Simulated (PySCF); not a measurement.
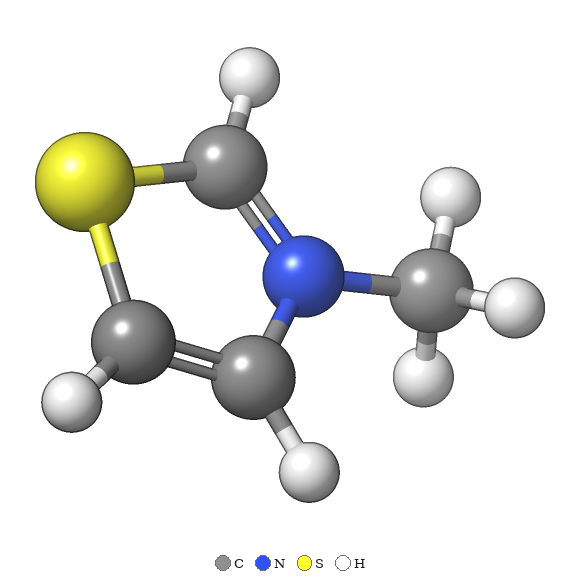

Charge +1, singlet. The geometry was computed by an optimisation with PBE0-D3(BJ)/def2-SVP. No frequency run is at hand to confirm it as a minimum.

Description:

Formula C₄H₆NS⁺. As SMILES it reads `C[n+]1ccsc1`. Independent rings (smallest set): 1 of 5 members, 1 of them aromatic. The point group is Cs. Coordination: 1 C tetrahedral; 1 N trigonal planar; 3 C trigonal planar; 1 S bent.

More results for the same structure follow; atom numbers are the same in all pictures, views and colours differ.

Shape

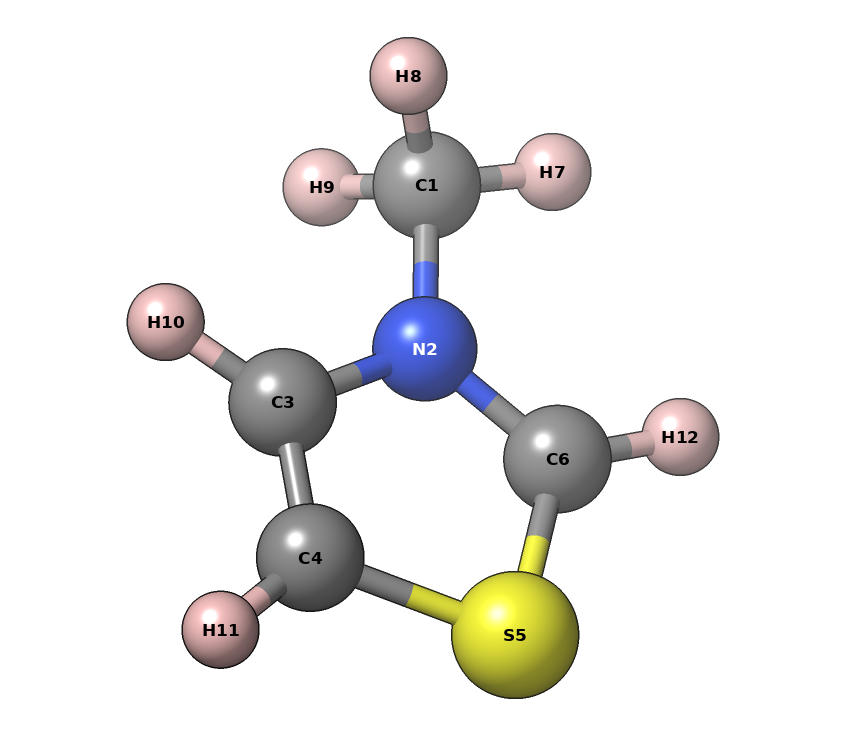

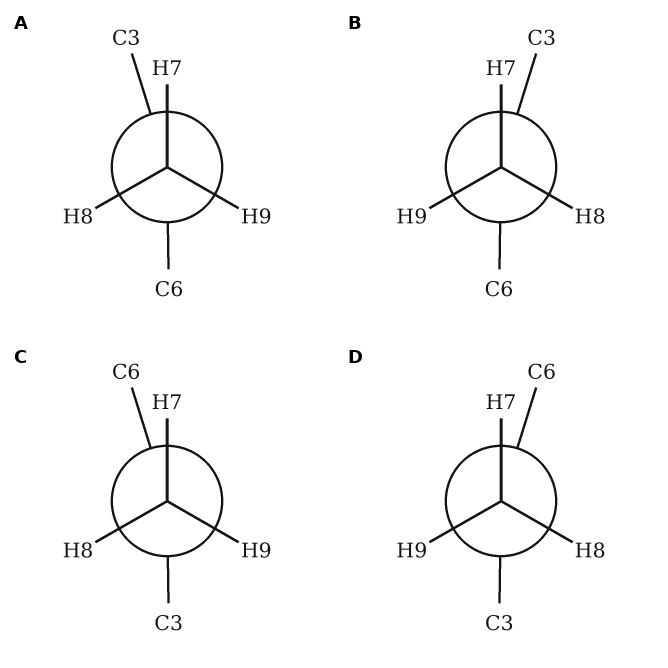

Depth is shown by fading: the farther an atom, the more it takes the colour of the background. Bonds that would overlap in a projection are set slightly apart. No frequency run is at hand to confirm it as a minimum.

Question: Which Newman projection shows the view along C1–N2, with C1 in front?

Answer: D. The torsion angle H7–C1–N2–C3 is −179°, antiperiplanar (anti).

Bond orders

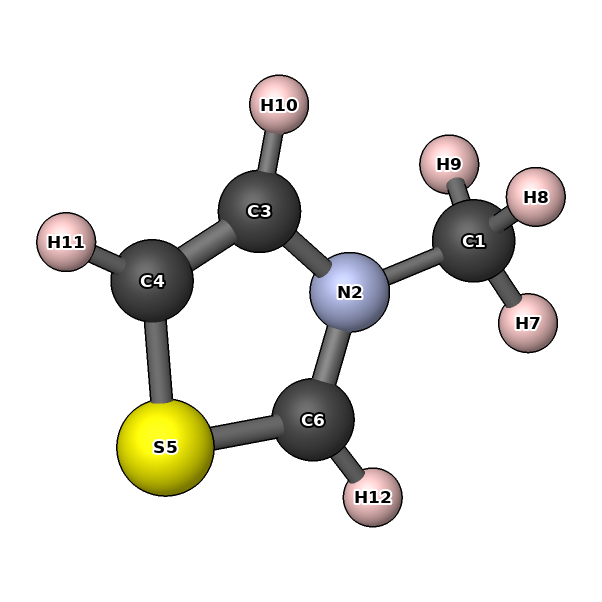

The thickness of each stick grows with its Mayer bond order. No frequency run is at hand to confirm it as a minimum. Computed with PBE0/pcSseg-1 in dichloromethane (IEF-PCM) (PySCF 2.14.0).

List the Mayer bond orders of C1–N2, C1–H7, C1–H8, N2–C3, N2–C6, C3–C4, C3–H10, C4–S5, C4–H11, S5–C6, C6–H12 (one bond of each equivalent set).

| bond | Mayer order | length (Å) |
| --- | --- | --- |
| C1–N2 | 0.86 | 1.463 |
| C1–H7 | 0.95 | 1.095 |
| C1–H8 | 0.94 | 1.098 |
| N2–C3 | 1.07 | 1.378 |
| N2–C6 | 1.37 | 1.325 |
| C3–C4 | 1.55 | 1.359 |
| C3–H10 | 0.95 | 1.090 |
| C4–S5 | 1.21 | 1.717 |
| C4–H11 | 0.94 | 1.090 |
| S5–C6 | 1.29 | 1.684 |
| C6–H12 | 0.92 | 1.091 |

Charges

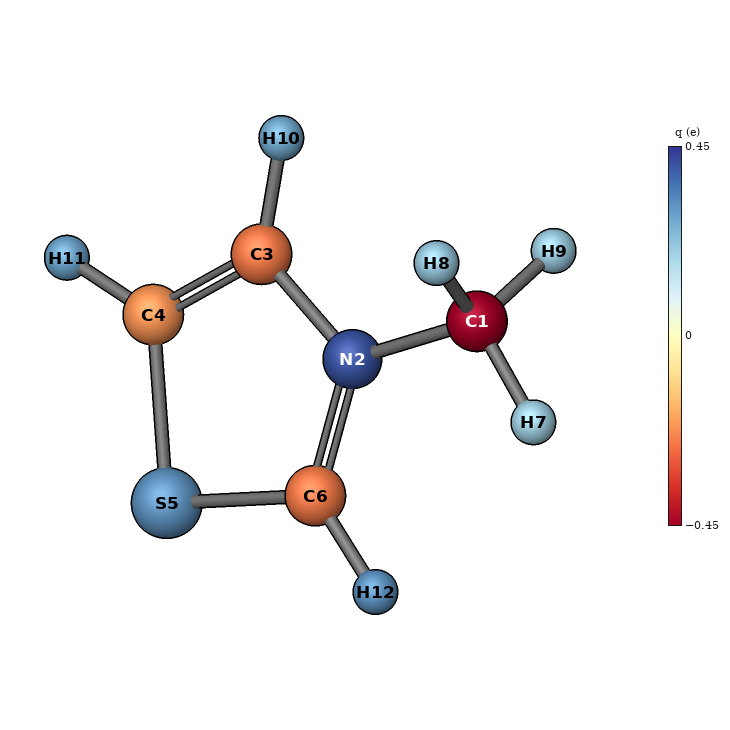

Atoms are coloured by their ESP-fitted charges. No frequency run is at hand to confirm it as a minimum. Method: PBE0/pcSseg-1 in dichloromethane (IEF-PCM) (PySCF 2.14.0).

Question: Which atom carries the highest charge (most positive or least negative)?

Answer: N2 (0.40 e).

Question: And the lowest?

Answer: C1 (−0.45 e).

Give the ESP-fitted charges atom by atom.

```csv
atom,value (e)
C1,−0.45
N2,0.40
C3,−0.25
C4,−0.21
S5,0.30
C6,−0.25
H7,0.19
H8,0.20
H9,0.20
H10,0.27
H11,0.28
H12,0.30
```

Excitation

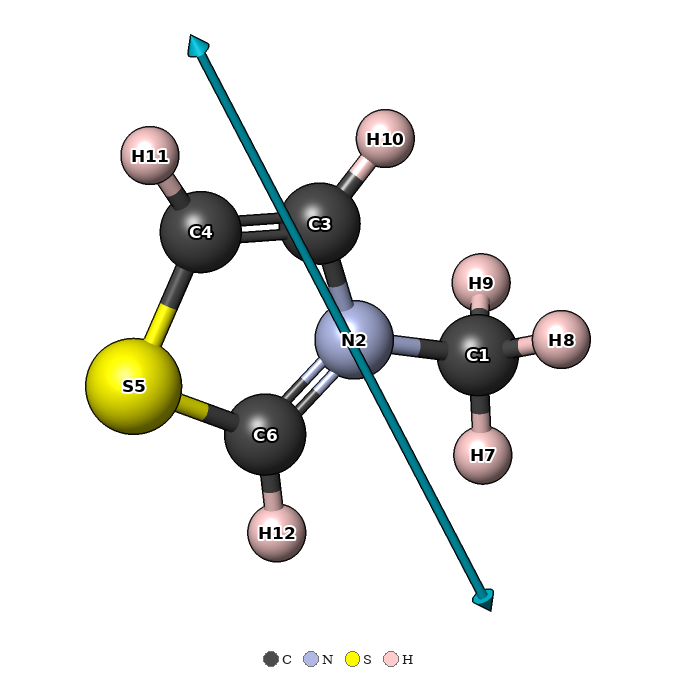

The double arrow shows the direction of the transition dipole to excited singlet state 1 (its length means nothing). No frequency run is at hand to confirm it as a minimum. Level of theory: TDDFT CAM-B3LYP/def2-SVPD, vertical, gas phase, core orbitals frozen in the response (PySCF 2.14.0).

Question: Give its energy, strength and character.

Answer: 5.71 eV (217 nm), oscillator strength 0.084, mainly HOMO → LUMO (weight 0.95); transition dipole 1.97 D.

NMR shielding

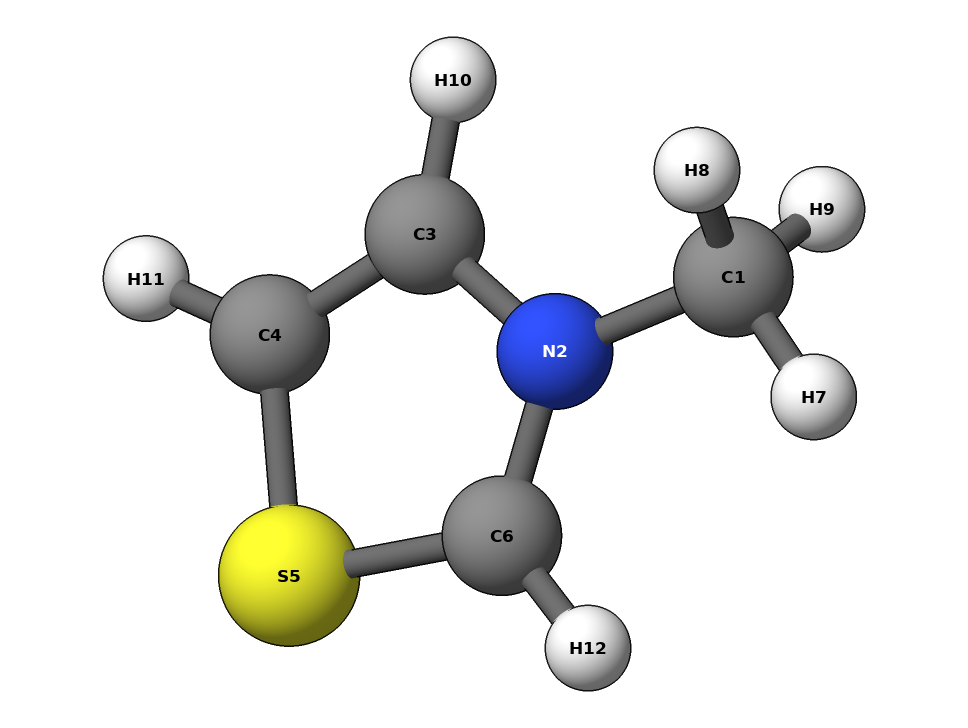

No frequency run is at hand to confirm it as a minimum. Level of theory: GIAO PBE0/pcSseg-1 NMR shielding, non-relativistic, IEF-PCM dichloromethane (PySCF 2.14.0). Principal shieldings σ11 ≤ σ22 ≤ σ33, span Ω = σ33 − σ11, skew κ = 3(σiso − σ22)/Ω.

Give the shielding tensors of the N atoms.

```csv
atom,σ11,σ22,σ33,σiso,Ω,κ
N2,−93.1,−9.8,169.6,22.2,262.7,0.37
```

Shieldings and span in ppm.

Wall times with 12 atoms in the input: PBE0/pcSseg-1 NMR shielding, 16 s; TDDFT CAM-B3LYP/def2-SVPD, 26 s; PBE0-D3(BJ)/def2-SVP geometry optimisation, 27 s. They ran on one thread (processor not recorded). The times give a sense of scale, and aren't a controlled comparison.
